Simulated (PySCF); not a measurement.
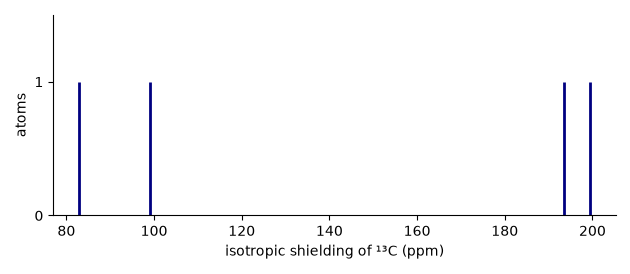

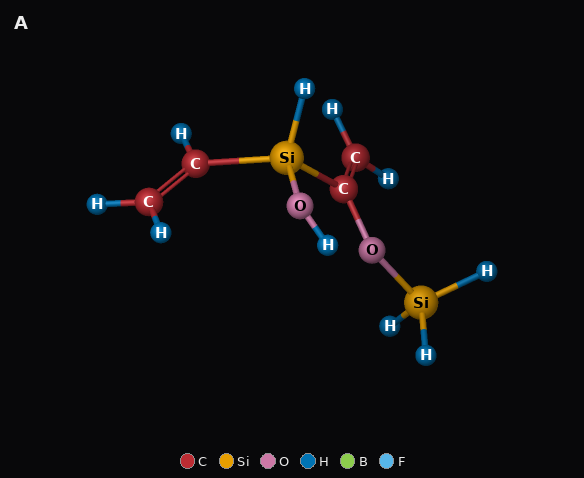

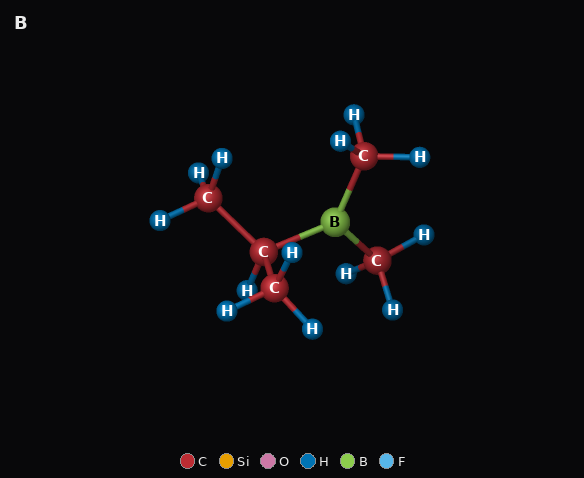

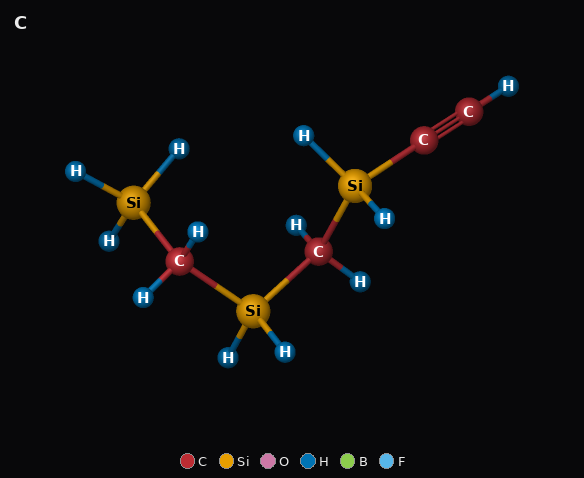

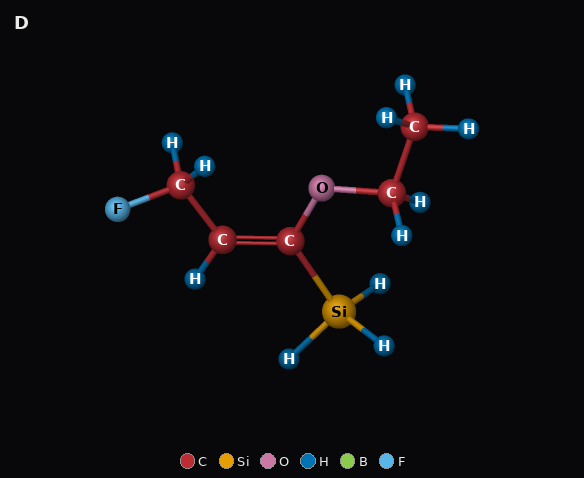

The sticks are computed shieldings of one of the molecules, for one fixed geometry (GFN2-xTB) with near-equal lines merged to their mean. Low shielding means a high chemical shift. Method: GIAO PBE0/pcSseg-1 NMR shielding, non-relativistic, gas phase (PySCF 2.14.0).

Match the spectrum to a structure.

Answer. C, `C#C[SiH2]C[SiH2]C[SiH3]`. Its 4 C atoms give lines at 82.8, 99.1, 193.4, 199.5 ppm.

The geometry is semi-empirical. Around Si such bond lengths and angles can be off by a tenth of an ångström or more and by several degrees, and values that hang on the shape move with them.

Time and hardware: 4 timed runs behind this (PBE0/pcSseg-1 NMR shielding; inputs of 18 to 19 atoms) took 27 to 64 s of wall time each, on one thread of Arm Neoverse N1 or Arm Neoverse V1. The hosts were shared with other jobs.
